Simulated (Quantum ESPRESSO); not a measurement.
# Electron bands of HfS₂

A single layer of HfS₂ with a hexagonal cell, 2.9 Å from its lowest to its highest nuclei, a = 3.650 Å in the plane. The bands below were calculated in Quantum ESPRESSO with the PBE functional (a plane-wave cutoff of 680 eV). Dots are the computed points. Zero is the top of the valence band.

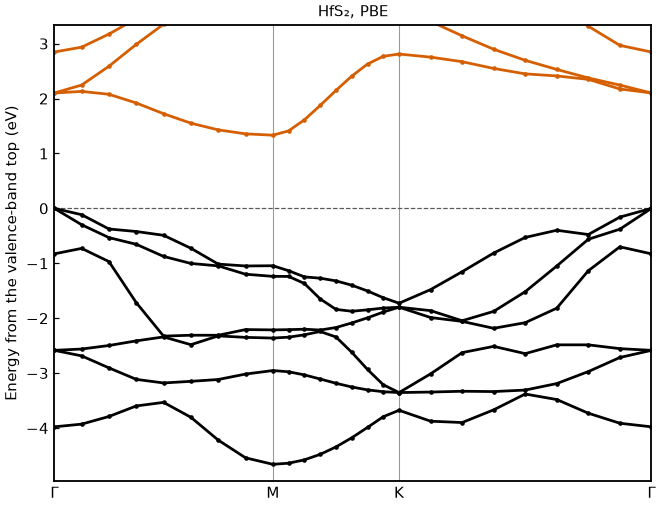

Along this path the valence-band top lies at Γ and the conduction-band bottom at M. The gap between them is 1.33 eV and indirect; the smallest vertical gap is 2.10 eV, at Γ. The uppermost set of filled bands, six in number, spans 4.7 eV on these lines. PBE as a rule gives too small a gap, so the measured one is probably larger. Spin–orbit coupling is left out.

```
point  highest filled (eV)  lowest empty (eV)  difference (eV)
    Γ                 0.00               2.10             2.10
    M                −1.04               1.33             2.38
    K                −1.73               2.81             4.54
```

Wall times in the study that this comes from, which may hold more runs than are used here (Quantum ESPRESSO's pw.x, PBE, HfS2, 3 atoms, cutoff 50 Ry), all on 8 MPI ranks of Arm Neoverse V1, shared host:

| run | k-mesh | wall time |
| --- | --- | --- |
| SCF | 9×9×1 | 6 s |
| bands at fixed density | – | 3.8 s |

Each time is that of one step. Some steps read the files of earlier runs, which need not all be listed here.

[This study's Quantum ESPRESSO runs used version 7.5.]
